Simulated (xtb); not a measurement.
# GFN2-xTB run of C3HF3 (SMILES C#CC(F)(F)F)

What is the energy change on altering one bond length of C3HF3 at GFN2-xTB? 

The calculation is run with xtb 6.7.1.

9 further runs of the same task are left out: 9 set aside as unsound or not needed.

## (1) The structure to begin with

C3HF3: 7 atoms, total charge 0, spin state singlet. SMILES: `C#CC(F)(F)F`. Geometry: relaxed at PBE0-D4/def2-TZVP.

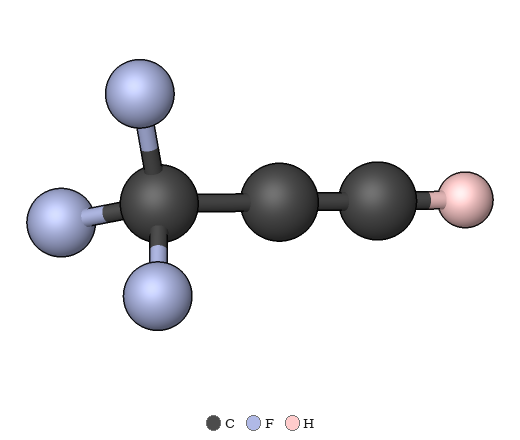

Viewed from a chosen angle; carbon dark grey, fluorine light blue, hydrogen pink.

## (2) Energy and forces at GFN2-xTB

detailed.inp

```
$chrg 0
$spin 0
$end
```

struc.xyz

```xyz
7
C3HF3
C      1.24012    -1.22431     0.05687
C      0.38986    -0.38486     0.01783
C     -0.64947     0.64119    -0.02979
F     -1.82982     0.11734    -0.36836
F     -0.35367     1.58681    -0.92454
F     -0.79498     1.23631     1.15635
H      1.99797    -1.97248     0.09164
```

Command:

```console
$ xtb --grad --gfn 2 --json -I detailed.inp -- struc.xyz | tee struc.out
```

The program printed:

```text
* xtb version 6.7.1
[...]
          :  # basis functions                  25          :
[...]
          :  # electrons                        34          :
[...]
          :  Hamiltonian                  GFN2-xTB          :
[...]
          :  net charge                          0          :
          :  unpaired electrons                  0          :
[...]
   *** convergence criteria satisfied after 10 iterations ***
[...]
         ::                     SUMMARY                     ::
         :::::::::::::::::::::::::::::::::::::::::::::::::::::
         :: total energy             -21.050792875970 Eh    ::
         :: gradient norm              0.020554913414 Eh/a0 ::
         :: HOMO-LUMO gap              6.984298556455 eV    ::
         ::.................................................::
         :: SCC energy               -21.240032977292 Eh    ::
         :: -> isotropic ES            0.044238563441 Eh    ::
         :: -> anisotropic ES          0.001138526923 Eh    ::
         :: -> anisotropic XC         -0.011132763202 Eh    ::
         :: -> dispersion             -0.003143274290 Eh    ::
         :: repulsion energy           0.189240101323 Eh    ::
         :: add. restraining           0.000000000000 Eh    ::
         :: total charge               0.000000000000 e     ::
         :::::::::::::::::::::::::::::::::::::::::::::::::::::
[...]
        17        2.0000           -0.4905087             -13.3474 (HOMO)
        18                         -0.2338405              -6.3631 (LUMO)
[...]
     #   Z          covCN         q      C6AA      α(0)
     1   6 C        1.908    -0.036    32.079     9.147
     2   6 C        1.970    -0.029    31.849     9.114
     3   6 C        3.331     0.517    16.944     6.530
     4   9 F        0.793    -0.195    11.181     3.950
     5   9 F        0.793    -0.195    11.181     3.950
     6   9 F        0.793    -0.195    11.181     3.950
     7   1 H        0.927     0.133     1.513     1.923
[...]
     #   Z sym  total        # sym  WBO       # sym  WBO       # sym  WBO
 ---------------------------------------------------------------------------
     1   6 C    3.960 --     2 C    2.929     7 H    0.958
     2   6 C    3.976 --     1 C    2.929     3 C    0.974
     3   6 C    3.847 --     2 C    0.974     5 F    0.949     6 F    0.949
                             4 F    0.949
     4   9 F    1.086 --     3 C    0.949
     5   9 F    1.086 --     3 C    0.949
     6   9 F    1.086 --     3 C    0.949
     7   1 H    0.982 --     1 C    0.958
 ---------------------------------------------------------------------------
[...]
molecular dipole:
                 x           y           z       tot (Debye)
 q only:        0.857      -0.846       0.039
   full:        0.912      -0.900       0.042       3.258
molecular quadrupole (traceless):
[...]
          | TOTAL ENERGY              -21.050792875970 Eh   |
          | GRADIENT NORM               0.020554913414 Eh/α |
          | HOMO-LUMO GAP               6.984298556455 eV   |
           -------------------------------------------------
[...]
```

Standard error:

```text
normal termination of xtb
```

It took 0.03 s on 1 thread of Intel Xeon 6975P-C (Granite Rapids), shared host.

## (3) The distorted shape, same level

coord

```
$coord
      2.425975596737     -2.650975837766     -0.564939294135  c
      0.819217062013     -1.064645242448     -0.638714202041  c
     -1.144831991095      0.874308247724     -0.728702960095  c
     -3.375370222297     -0.115624782661     -1.368507534110  f
     -0.585851003430      2.661271065692     -2.419535410104  f
     -1.502294474555      2.336287305136      2.185184804211  f
      3.858104540285     -4.064812232427     -0.499233516782  h
$end
```

Command:

```console
$ xtb --json --grad -c 0 --uhf 0 -- coord | tee coord.out
```

The program printed, shortened:

```text
* xtb version 6.7.1
[...]
          :  # basis functions                  25          :
[...]
          :  # electrons                        34          :
[...]
          :  Hamiltonian                  GFN2-xTB          :
[...]
          :  net charge                          0          :
          :  unpaired electrons                  0          :
[...]
   *** convergence criteria satisfied after 10 iterations ***
[...]
         ::                     SUMMARY                     ::
         :::::::::::::::::::::::::::::::::::::::::::::::::::::
         :: total energy             -21.008870959596 Eh    ::
         :: gradient norm              0.089165744103 Eh/a0 ::
         :: HOMO-LUMO gap              4.603252330896 eV    ::
         ::.................................................::
         :: SCC energy               -21.187284765693 Eh    ::
         :: -> isotropic ES            0.048637485764 Eh    ::
         :: -> anisotropic ES         -0.001922513612 Eh    ::
         :: -> anisotropic XC         -0.001994031557 Eh    ::
         :: -> dispersion             -0.003124319290 Eh    ::
         :: repulsion energy           0.178413806097 Eh    ::
         :: add. restraining           0.000000000000 Eh    ::
         :: total charge              -0.000000000000 e     ::
         :::::::::::::::::::::::::::::::::::::::::::::::::::::
[...]
        17        2.0000           -0.4850221             -13.1981 (HOMO)
        18                         -0.3158557              -8.5949 (LUMO)
[...]
molecular dipole:
                 x           y           z       tot (Debye)
 q only:        0.978      -1.169      -0.493
   full:        0.992      -1.177      -0.476       4.095
molecular quadrupole (traceless):
[...]
          | TOTAL ENERGY              -21.008870959596 Eh   |
          | GRADIENT NORM               0.089165744103 Eh/α |
          | HOMO-LUMO GAP               4.603252330896 eV   |
           -------------------------------------------------
[...]
```

Standard error:

```text
normal termination of xtb
```

It took 0.03 s on 1 thread of Intel Xeon 6975P-C (Granite Rapids), shared host.

## (4) Results

Level: GFN2-xTB.

| quantity | value |
| --- | --- |
| first shape: total energy | -21.05079 Eh |
| first shape: dipole moment | 3.26 D |
| first shape: HOMO energy | -13.35 eV |
| first shape: LUMO energy | -6.36 eV |
| first shape: HOMO–LUMO gap | 6.98 eV |
| first shape: dispersion energy | -8.25 kJ/mol |
| first shape: largest force on an atom | 0.571 eV/Å |
| first shape: mean polarisability (D4 model) | 38.6 bohr³ |
| distorted shape: total energy | -21.00887 Eh |
| distorted shape: dipole moment | 4.09 D |
| distorted shape: HOMO energy | -13.20 eV |
| distorted shape: LUMO energy | -8.59 eV |
| distorted shape: HOMO–LUMO gap | 4.60 eV |
| distorted shape: dispersion energy | -8.20 kJ/mol |
| distorted shape: largest force on an atom | 3.849 eV/Å |
| distorted shape: mean polarisability (D4 model) | 39.0 bohr³ |
| energy change with the C3–F6 bond stretched from 1.335 to 1.735 Å | 1.141 eV |

In words: With the C3–F6 bond stretched from 1.335 to 1.735 Å the energy rises by 1.14 eV (110 kJ/mol). The first shape isn't relaxed at this level, so the change isn't measured from a minimum. The largest force (first shape) is 0.57 eV/Å: the shape isn't a stationary point for this species at this level.
